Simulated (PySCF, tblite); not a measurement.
# C₈H₅F₃O: changes of charge

What do calculations give for the changes of charge of C₈H₅F₃O (`O=C(c1ccccc1)C(F)(F)F`)?

Programs: tblite 0.8.0 and PySCF 2.14.0, with routines of our own; each step states its level. All values are computed. Atoms count from 0.

## Step 1: The system as given

17 atoms, charge 0, multiplicity 1; geometry from: start built from the parent or by distance geometry.

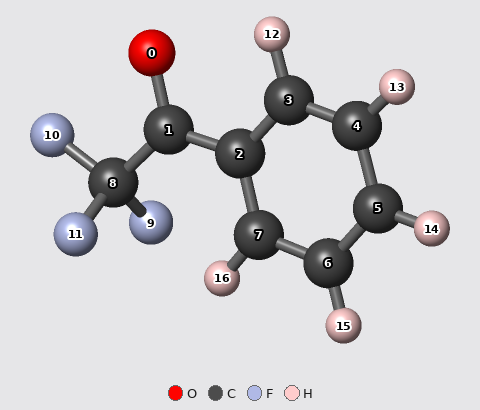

The starting geometry (oxygen red, carbon dark grey, fluorine light blue, hydrogen pink).

## Step 2: Relaxing the molecule with GFN2-xTB

The job: settings as JSON, then the geometry in Å.

```
{"job": {"kind": "relax", "xc": "GFN2-xTB", "basis": "xTB"}, "charge": 0, "multiplicity": 1}
O      1.742800    -0.777300     1.906400
C      1.501100    -0.159400     0.781500
C      0.150500    -0.178100     0.331900
C     -0.864900    -0.785600     1.039500
C     -2.151800    -0.775200     0.574300
C     -2.453200    -0.128000    -0.652200
C     -1.433200     0.504000    -1.372100
C     -0.126000     0.480700    -0.859500
C      2.641600     0.468600     0.092100
F      2.826700    -0.041400    -1.169800
F      3.771800     0.243800     0.858200
F      2.480300     1.843500     0.085100
H     -0.621900    -1.297000     2.018700
H     -2.964900    -1.245100     1.075100
H     -3.488400    -0.107800    -1.007000
H     -1.663400     1.006300    -2.284300
H      0.638700     0.972000    -1.437700
```

Launch:

```sh
OMP_NUM_THREADS=1 python redox_run.py task.json out
```

The driver reads the jobs from task.json and runs them one after another.

The log of the run:

```text
step      E/eV     max force
  0   -1030.89652    7.159
  1   -1031.32735    6.507
  2   -1031.53946    1.994
  3   -1031.59653    0.965
  4   -1031.64001    0.751
  5   -1031.65003    0.448
  6   -1031.65748    0.217
  7   -1031.66173    0.266
  8   -1031.66479    0.150
  9   -1031.66646    0.120
 10   -1031.66821    0.147
 11   -1031.66981    0.172
 12   -1031.67075    0.086
 13   -1031.67117    0.055
 14   -1031.67149    0.070
 15   -1031.67188    0.103
 16   -1031.67225    0.080
 17   -1031.67253    0.044
 18   -1031.67278    0.043
 19   -1031.67306    0.082
 20   -1031.67338    0.084
 21   -1031.67361    0.042
 22   -1031.67374    0.025
 23   -1031.67383    0.034
 24   -1031.67394    0.044
 25   -1031.67405    0.035
 26   -1031.67416    0.036
 27   -1031.67427    0.029
 28   -1031.67438    0.036
 29   -1031.67447    0.026
 30   -1031.67453    0.017
 31   -1031.67457    0.016
 32   -1031.67460    0.022
 33   -1031.67463    0.017
 34   -1031.67465    0.009
```

Relaxation path: (not every step is listed)

```tsv
step	energy from step 0 (eV)	largest force (eV/Å)
0	0.0000	7.1587
1	-0.4308	6.5071
2	-0.6429	1.9943
3	-0.7000	0.9645
4	-0.7435	0.7513
5	-0.7535	0.4481
6	-0.7610	0.2172
7	-0.7652	0.2664
8	-0.7683	0.1504
10	-0.7717	0.1471
12	-0.7742	0.0857
14	-0.7750	0.0699
16	-0.7757	0.0797
18	-0.7763	0.0427
20	-0.7769	0.0840
22	-0.7772	0.0248
24	-0.7774	0.0444
26	-0.7776	0.0362
28	-0.7779	0.0360
29	-0.7779	0.0258
30	-0.7780	0.0172
31	-0.7780	0.0157
32	-0.7781	0.0217
33	-0.7781	0.0172
34	-0.7781	0.0092
```

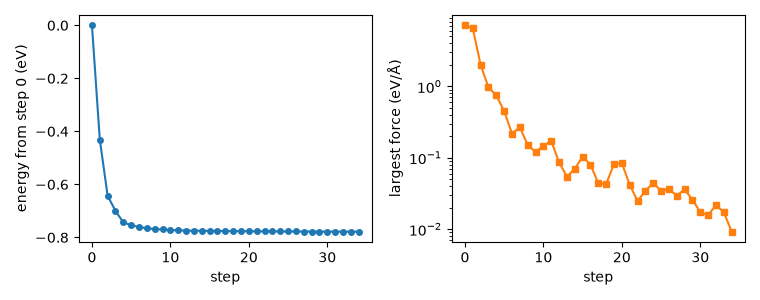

Energy and largest force along the relaxation.

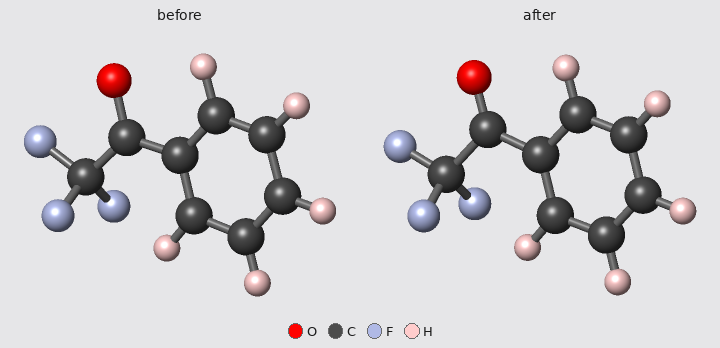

The geometry before (left) and after (right).

Distances of close pairs at the start and the end, largest changes first:

```tsv
bond	before (Å)	after (Å)	change (Å)
O0–C1	1.306	1.204	-0.102
C1–C8	1.473	1.560	+0.086
C8–F10	1.384	1.330	-0.054
C3–H12	1.131	1.079	-0.052
C8–F11	1.384	1.345	-0.040
C1–C2	1.424	1.463	+0.039
C4–C5	1.419	1.388	-0.031
C8–F9	1.374	1.345	-0.029
```

The end geometry stands in the next job.

## Step 3: Infrared spectrum with GFN2-xTB

The job: settings as JSON, then the geometry in Å.

```
{"job": {"kind": "ir", "xc": "GFN2-xTB", "basis": "xTB"}, "charge": 0, "multiplicity": 1}
O      1.775249    -0.804218     1.942862
C      1.495196    -0.242599     0.914807
C      0.156604    -0.163780     0.329706
C     -0.879368    -0.790913     1.034656
C     -2.169500    -0.765450     0.548910
C     -2.444532    -0.117012    -0.646801
C     -1.426023     0.506897    -1.351021
C     -0.129839     0.490818    -0.871771
C      2.642110     0.466131     0.130946
F      2.789565    -0.023473    -1.112586
F      3.811485     0.320405     0.747672
F      2.424286     1.786913     0.003716
H     -0.640089    -1.289936     1.961433
H     -2.963053    -1.249269     1.097723
H     -3.453419    -0.097234    -1.031267
H     -1.643873     1.010183    -2.280734
H      0.641203     0.986596    -1.438072
```

The log of the run:

```text
mode    cm-1     km/mol
  1      24.5      0.27
  2      73.1      0.30
  3     128.2      3.20
  4     131.2      0.85
  5     222.0      4.04
  6     237.9      6.33
  7     296.5      3.29
  8     362.1      0.05
  9     368.0      4.36
 10     400.4      0.71
 11     445.9      6.24
 12     465.3     15.87
 13     553.9     14.19
 14     587.3      0.09
 15     629.1     50.14
 16     646.8      0.49
 17     688.5     43.05
 18     711.8      0.04
 19     777.2      1.84
 20     867.9      0.46
 21     910.7     87.77
 22     914.4      0.26
 23     931.7      0.16
 24     937.0      0.17
 25     996.3     22.82
 26    1049.9    300.99
 27    1080.8      4.77
 28    1099.2    166.29
 29    1127.8      0.02
 30    1144.6    248.55
 31    1179.4      0.13
 32    1205.4      5.65
 33    1248.2     56.52
 34    1286.2      0.71
 35    1333.7      5.41
 36    1427.9      8.83
 37    1457.4     20.21
 38    1572.5      2.90
 39    1585.6     72.86
 40    1741.9    398.04
 41    3086.3      1.57
 42    3093.5     12.12
 43    3099.5     20.70
 44    3104.4     15.84
 45    3122.8      6.83
ZPE 289.223  H(298)-E 318.743  G(298)-E 195.049 kJ/mol  S 414.87 J/(mol K)
```

The strongest bands and the atoms that carry them (share of the mass-weighted mode):

```tsv
cm⁻¹	km/mol	atoms
629	50.1	F9 16 %, F11 15 %, C8 11 %
911	87.8	C1 37 %, C4 15 %
1050	301.0	C8 72 %, F11 13 %, F9 12 %
1099	166.3	C8 73 %
1145	248.6	C8 57 %, F10 14 %, C2 11 %
1248	56.5	C2 33 %, C1 27 %
1586	72.9	C4 25 %, C7 21 %, C3 19 %, C6 19 %
1742	398.0	C1 60 %, O0 38 %
```

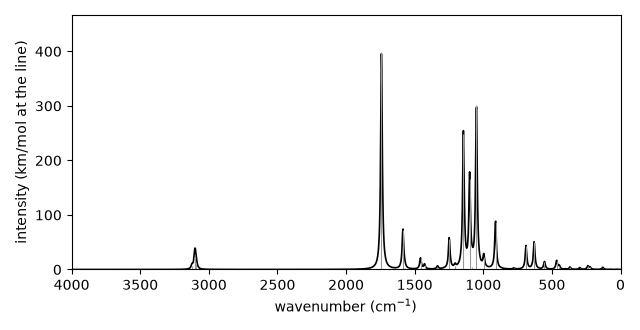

The infrared spectrum from these modes, unscaled. Lines are broadened to a width of 14 cm⁻¹ (Lorentzian).

## Step 4: Optimising the geometry at PBE0-D3(BJ)/ma-def2-SVP

Settings changed since step 3:

```diff
@@ -1,2 +1,2 @@
-{"job": {"kind": "ir", "xc": "GFN2-xTB", "basis": "xTB"}, "charge": 0, "multiplicity": 1}
+{"job": {"xc": "PBE0", "basis": "ma-def2-SVP", "d3": "d3bj", "grid": 1, "kind": "geom"}, "charge": 0, "multiplicity": 1}
 O      1.775249    -0.804218     1.942862
```

The log of the run:

```text
step   0  E = -681.42702185  max force = 0.018728
step   1  E = -681.42850534  max force = 0.006471
step   2  E = -681.42861732  max force = 0.003756
step   3  E = -681.42871588  max force = 0.003496
step   4  E = -681.42887412  max force = 0.000944
step   5  E = -681.42889115  max force = 0.000987
step   6  E = -681.42889255  max force = 0.001342
step   7  E = -681.42891391  max force = 0.000675
step   8  E = -681.42891984  max force = 0.000358
optimisation converged
```

Run time: 4.1 min. Hardware: 1 thread of Intel Xeon Platinum 8488C, shared host; peak memory 1.2 GiB.

Relaxation path:

```tsv
step	energy from step 0 (eV)	largest force component (eV/Å)
0	0.0000	0.9630
1	-0.0404	0.3328
2	-0.0434	0.1931
3	-0.0461	0.1798
4	-0.0504	0.0485
5	-0.0509	0.0508
6	-0.0509	0.0690
7	-0.0515	0.0347
8	-0.0516	0.0184
```

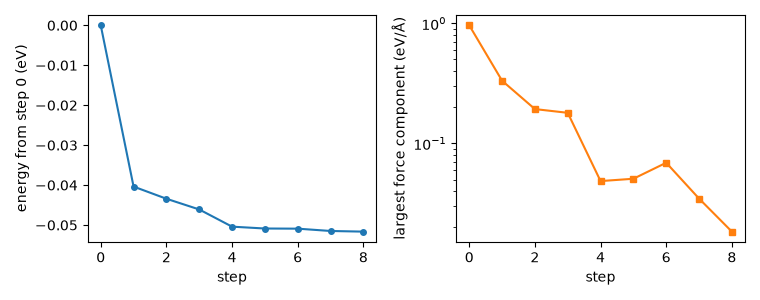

Energy and largest force along the relaxation.

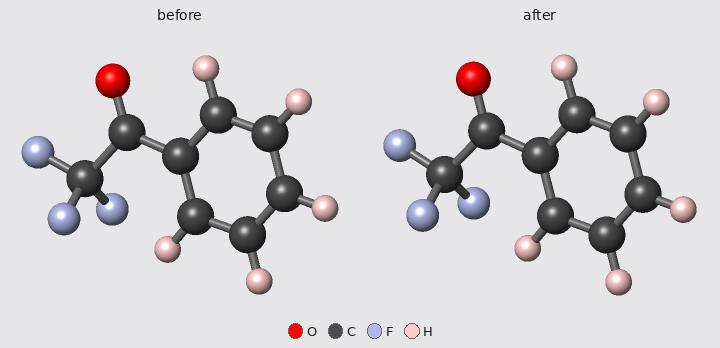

The geometry before (left) and after (right).

Close pairs (by a distance rule), those that changed most:

```tsv
bond	before (Å)	after (Å)	change (Å)
C1–C2	1.463	1.481	+0.018
C5–H14	1.080	1.093	+0.013
C4–H13	1.079	1.092	+0.013
C7–H16	1.077	1.090	+0.013
C6–H15	1.079	1.092	+0.013
C3–H12	1.079	1.092	+0.013
C8–F10	1.330	1.318	-0.012
C6–C7	1.382	1.392	+0.010
```

The next job starts from the end point, and lists it.

```tsv
at the end point	value
point group (found at 0.08 Å tolerance)	Cs
rotational constants (GHz, main isotopes)	2.050, 0.619, 0.519
dipole moment (D)	4.11
```

## Step 5: Single point (C8H5F3O): wB97X-D3(BJ)/ma-def2-SVP

Geometry: PBE0-D3(BJ)/ma-def2-SVP.

The job: settings as JSON, then the geometry in Å.

```
{"job": {"kind": "sp", "xc": "wB97X", "basis": "ma-def2-SVP", "d3": "d3bj", "grid": 2}, "charge": 0, "multiplicity": 1}
O      1.741894    -0.811615     1.949886
C      1.504259    -0.263960     0.903799
C      0.148049    -0.155036     0.319390
C     -0.902855    -0.731540     1.050055
C     -2.204446    -0.674675     0.570333
C     -2.468741    -0.039876    -0.645886
C     -1.430739     0.536958    -1.376948
C     -0.123968     0.483241    -0.900110
C      2.699523     0.365549     0.132007
F      2.814705    -0.169261    -1.090618
F      3.831181     0.167700     0.778592
F      2.523678     1.685495    -0.014911
H     -0.669543    -1.221559     1.997621
H     -3.017972    -1.124916     1.143302
H     -3.492221     0.005084    -1.025890
H     -1.638978     1.033144    -2.327108
H      0.675703     0.939517    -1.483785
```

The log of the run:

```text
coarse grid: 16136 points
cycle   1  E = -681.8997760513  dE =  2.753e+00  |g| = 1.216e+00  |ddm| = 1.021e+01
cycle   2  E = -681.7138684869  dE =  1.859e-01  |g| = 1.679e+00  |ddm| = 8.215e+00
cycle   3  E = -682.1987738979  dE = -4.849e-01  |g| = 1.536e-01  |ddm| = 5.088e+00
cycle   4  E = -682.2025833835  dE = -3.809e-03  |g| = 8.420e-02  |ddm| = 5.009e-01
cycle   5  E = -682.2039268320  dE = -1.343e-03  |g| = 1.304e-02  |ddm| = 2.721e-01
cycle   6  E = -682.2039807999  dE = -5.397e-05  |g| = 4.517e-03  |ddm| = 6.292e-02
cycle   7  E = -682.2039906625  dE = -9.863e-06  |g| = 1.562e-03  |ddm| = 3.655e-02
final grid: 162544 points
cycle   8  E = -682.3071295032  dE = -3.303e-05  |g| = 7.386e-03  |ddm| = 1.674e-01
cycle   9  E = -682.3071252685  dE =  4.235e-06  |g| = 9.093e-03  |ddm| = 3.077e-02
cycle  10  E = -682.3071394772  dE = -1.421e-05  |g| = 8.171e-04  |ddm| = 1.722e-02
cycle  11  E = -682.3071395965  dE = -1.193e-07  |g| = 3.300e-04  |ddm| = 3.029e-03
cycle  12  E = -682.3071396265  dE = -3.002e-08  |g| = 7.027e-05  |ddm| = 1.657e-03
cycle  13  E = -682.3071396293  dE = -2.869e-09  |g| = 2.909e-05  |ddm| = 4.176e-04
converged SCF energy = -682.3071396293
```

Run time: 26 s. Hardware: 1 thread of Intel Xeon Platinum 8488C, shared host; peak memory 1.1 GiB.

## Step 6: Single point (C8H5F3O+ (doublet)): wB97X-D3(BJ)/ma-def2-SVP

Geometry: PBE0-D3(BJ)/ma-def2-SVP, that of another charge or spin state.

Settings changed since step 5:

```diff
@@ -1,2 +1,2 @@
-{"job": {"kind": "sp", "xc": "wB97X", "basis": "ma-def2-SVP", "d3": "d3bj", "grid": 2}, "charge": 0, "multiplicity": 1}
+{"job": {"kind": "sp", "xc": "wB97X", "basis": "ma-def2-SVP", "d3": "d3bj", "grid": 2}, "charge": 1, "multiplicity": 2}
 O      1.741894    -0.811615     1.949886
```

The log of the run:

```text
final grid: 162544 points
cycle   1  E = -681.9384068779  dE = -2.598e-09  |g| = 3.940e-05  |ddm| = 1.928e-04
converged SCF energy = -681.9384068779
```

Run time: 3.7 min. Hardware: 1 thread of Intel Xeon Platinum 8488C, shared host; peak memory 1.6 GiB.

## Step 7: Optimising the geometry with GFN2-xTB

This step treats C₈H₅F₃O+ (doublet), labelled `O=C([C]1C=CC=C[CH+]1)C(F)(F)F` (the label fixes atoms and charge, not where charge and spin sit).

The job: settings as JSON, then the geometry in Å.

```
{"job": {"kind": "relax", "xc": "GFN2-xTB", "basis": "xTB"}, "charge": 1, "multiplicity": 2}
O      1.758100    -0.817700     1.944600
C      1.493500    -0.255300     0.880800
C      0.165500    -0.162600     0.322600
C     -0.905300    -0.716900     1.029500
C     -2.207700    -0.678500     0.581700
C     -2.479700    -0.041600    -0.654700
C     -1.430300     0.542800    -1.388000
C     -0.112500     0.492300    -0.895100
C      2.708500     0.358700     0.130800
F      2.805300    -0.171900    -1.085300
F      3.824300     0.163700     0.771700
F      2.515200     1.678800    -0.015000
H     -0.680700    -1.219200     2.014200
H     -3.010600    -1.126800     1.134400
H     -3.499700     0.022000    -1.025400
H     -1.645300     1.035100    -2.306100
H      0.676900     0.945700    -1.480800
```

The log of the run:

```text
step      E/eV     max force
  0   -1016.88015    3.908
  1   -1017.01112    4.444
  2   -1017.10315    1.304
  3   -1017.12283    0.567
  4   -1017.13358    0.332
  5   -1017.14161    0.293
  6   -1017.14515    0.169
  7   -1017.14852    0.157
  8   -1017.15136    0.160
  9   -1017.15325    0.116
 10   -1017.15488    0.107
 11   -1017.15712    0.179
 12   -1017.15969    0.219
 13   -1017.16194    0.145
 14   -1017.16385    0.104
 15   -1017.16543    0.129
 16   -1017.16674    0.164
 17   -1017.16779    0.108
 18   -1017.16865    0.088
 19   -1017.16967    0.094
 20   -1017.17083    0.162
 21   -1017.17177    0.140
 22   -1017.17233    0.059
 23   -1017.17267    0.063
 24   -1017.17298    0.071
 25   -1017.17328    0.078
 26   -1017.17352    0.043
 27   -1017.17368    0.037
 28   -1017.17380    0.041
 29   -1017.17388    0.033
 30   -1017.17395    0.022
 31   -1017.17402    0.023
 32   -1017.17409    0.034
 33   -1017.17417    0.035
 34   -1017.17425    0.028
 35   -1017.17433    0.034
 36   -1017.17444    0.033
 37   -1017.17455    0.041
 38   -1017.17464    0.030
 39   -1017.17469    0.017
 40   -1017.17474    0.021
 41   -1017.17479    0.032
 42   -1017.17484    0.030
 43   -1017.17488    0.016
 44   -1017.17492    0.016
 45   -1017.17497    0.024
 46   -1017.17501    0.031
 47   -1017.17505    0.021
 48   -1017.17507    0.009
```

Step by step: (not every step is listed)

```tsv
step	energy from step 0 (eV)	largest force (eV/Å)
0	0.0000	3.9085
1	-0.1310	4.4436
2	-0.2230	1.3036
3	-0.2427	0.5667
4	-0.2534	0.3324
5	-0.2615	0.2934
6	-0.2650	0.1693
7	-0.2684	0.1574
8	-0.2712	0.1601
11	-0.2770	0.1793
14	-0.2837	0.1042
17	-0.2876	0.1079
20	-0.2907	0.1620
23	-0.2925	0.0630
26	-0.2934	0.0433
29	-0.2937	0.0330
32	-0.2939	0.0340
35	-0.2942	0.0340
38	-0.2945	0.0298
41	-0.2946	0.0320
43	-0.2947	0.0160
44	-0.2948	0.0164
45	-0.2948	0.0238
46	-0.2949	0.0307
47	-0.2949	0.0211
48	-0.2949	0.0095
```

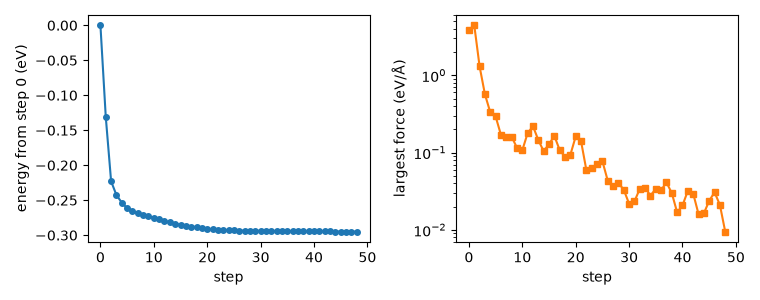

Energy and largest force along the relaxation.

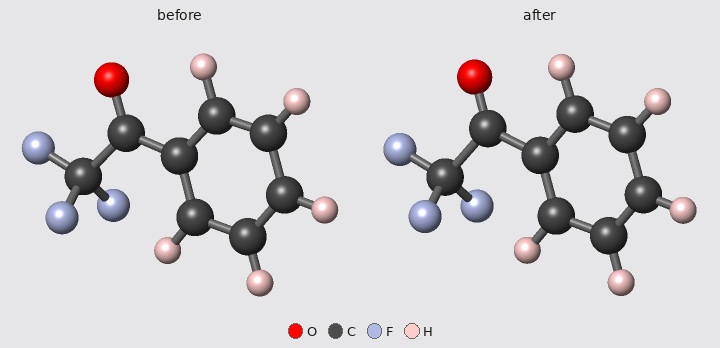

The geometry before (left) and after (right).

Close pairs (by a distance rule), those that changed most:

```tsv
bond	before (Å)	after (Å)	change (Å)
C1–C8	1.554	1.612	+0.058
O0–C1	1.232	1.183	-0.049
C3–H12	1.128	1.081	-0.047
C4–C5	1.417	1.385	-0.033
C1–C2	1.444	1.472	+0.029
C6–C7	1.408	1.387	-0.021
C5–C6	1.407	1.389	-0.018
C2–C7	1.410	1.394	-0.016
```

The end geometry stands in the next job.

## Step 8: Infrared spectrum with GFN2-xTB

The job: settings as JSON, then the geometry in Å.

```
{"job": {"kind": "ir", "xc": "GFN2-xTB", "basis": "xTB"}, "charge": 1, "multiplicity": 2}
O      1.760371    -0.915240     1.930414
C      1.487497    -0.330433     0.939009
C      0.160242    -0.159690     0.325637
C     -0.898464    -0.675554     1.096566
C     -2.170888    -0.632991     0.562500
C     -2.444054    -0.017415    -0.647197
C     -1.402644     0.505370    -1.403853
C     -0.116384     0.469846    -0.886978
C      2.677266     0.373669     0.110044
F      2.718553    -0.154605    -1.106798
F      3.813704     0.175985     0.723686
F      2.441457     1.673761    -0.000498
H     -0.679124    -1.133651     2.050992
H     -2.957511    -1.175375     1.080992
H     -3.456541     0.054292    -1.022991
H     -1.600287     0.977298    -2.353932
H      0.642338     1.013043    -1.437684
```

The log of the run:

```text
mode    cm-1     km/mol
  1      27.2      0.19
  2      63.7      0.44
  3     122.5      1.56
  4     131.8      1.75
  5     222.9      3.43
  6     246.8      1.22
  7     280.1      8.60
  8     351.6      8.84
  9     354.3      1.57
 10     396.0      4.08
 11     437.5      7.24
 12     460.7     31.62
 13     527.7     96.34
 14     532.6     75.07
 15     576.5      2.42
 16     602.9      7.65
 17     667.4     75.20
 18     678.2    108.52
 19     730.6     31.37
 20     776.7     81.21
 21     825.0      4.58
 22     838.6      4.85
 23     877.8     28.77
 24     917.1      2.21
 25     948.6      8.93
 26    1014.3    490.00
 27    1052.5     22.66
 28    1081.6     23.35
 29    1104.0    295.26
 30    1111.4      2.59
 31    1137.7     26.70
 32    1159.3      5.33
 33    1182.1    260.22
 34    1220.3      0.04
 35    1295.3      6.37
 36    1365.3      8.01
 37    1384.3     36.77
 38    1418.7     31.42
 39    1486.4     12.34
 40    1806.7    405.53
 41    2988.7    204.17
 42    3033.9     39.20
 43    3051.5    109.76
 44    3073.8     29.93
 45    3104.6     31.36
ZPE 279.131  H(298)-E 309.528  G(298)-E 182.905 kJ/mol  S 424.69 J/(mol K)
```

Which atoms move in the most intense modes:

```tsv
cm⁻¹	km/mol	atoms
528	96.3	C2 17 %, C3 12 %, H16 12 %, C1 10 %
678	108.5	F9 15 %, C8 14 %, C1 10 %
1014	490.0	C8 55 %, F9 16 %, F11 13 %
1104	295.3	C8 71 %, F11 14 %, F9 13 %
1182	260.2	C8 60 %, F10 19 %, H15 11 %
1807	405.5	C1 58 %, O0 41 %
2989	204.2	H13 92 %
3052	109.8	H14 87 %
```

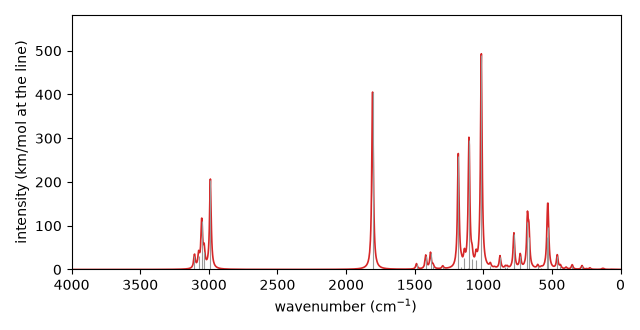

The infrared spectrum from these modes, unscaled. Lines are broadened to a width of 14 cm⁻¹ (Lorentzian).

(Part 1 of 3 ends here.)
